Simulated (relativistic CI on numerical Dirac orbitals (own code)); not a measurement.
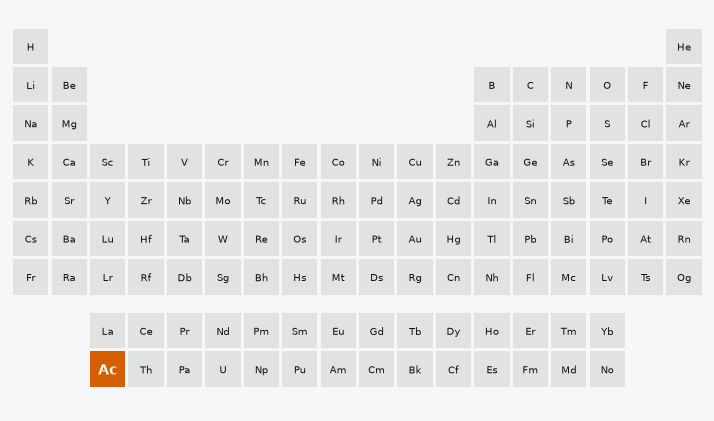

Figure 1. The place of actinium in the periodic table.

Ac²⁺: relativistic CI calculation

System: Ac²⁺.
Method: Dirac-Coulomb-Breit CI, KLI orbitals optimised for each configuration, model QED (radiative potential, 1s self-energy scaled to tabulated hydrogen-like ionisation energies), numerical settings as typed (relativistic CI on numerical Dirac orbitals, in-house).

## Input file
```
atom Ac  Z=89  charge=2  electrons=87
nucleus A=227  rms_radius_fm=5.6697
hamiltonian dirac-coulomb  breit=on  qed=on  c_scale=1
orbitals kli  potential=per-configuration
slater_scale 1
correlation none
mixing on
grid step=0.0125 r_max=107.9
scf mixing=0.4 start=green max_iterations=71 tolerance=2e-08 node_fill=0.05
configurations
  [Rn] 7s
  [Rn] 6d
  [Rn] 7p
  [Rn] 5f
  [Rn] 7d
  [Rn] 7s
end
```

The run was one of a batch that the task file lists, launched with:
```bash
python <driver script> task.json out
```

The program writes its results to a structured record and prints no log; tables and figures of this report are taken from that record.

## Outcome

- outcome: refused by the program
- hardware: 1 CPU thread, shared host

## Diagnosis

The input is odd on purpose: configuration. The program refused the input; the driver noted: a configuration is listed twice.
